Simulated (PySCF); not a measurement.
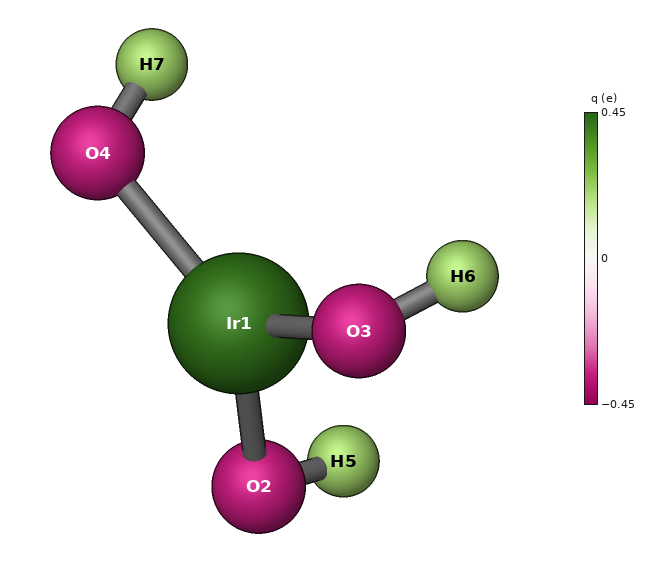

Atoms are coloured by their Mulliken charges. The species is neutral and a spin singlet. Computed geometry: B3LYP/def2-SVP with core potentials optimisation. Method: RKS-based B3LYP, Ir def2-SVP with ECP60, O def2-SVP, H def2-SVP; scalar-relativistic core potentials; density fitting (PySCF 2.14.0).

List the Mulliken charges.

| atom | value (e) |
| --- | --- |
| Ir1 | 0.42 |
| O2 | −0.36 |
| O3 | −0.36 |
| O4 | −0.36 |
| H5 | 0.22 |
| H6 | 0.22 |
| H7 | 0.22 |

Mulliken values depend strongly on the basis set and can even reverse the polarity of a bond. The search tried a few shapes and spins; others may lie lower.

Timing: the PySCF run behind this (7 atoms in its input) took 32 s on 4 threads (processor not recorded).
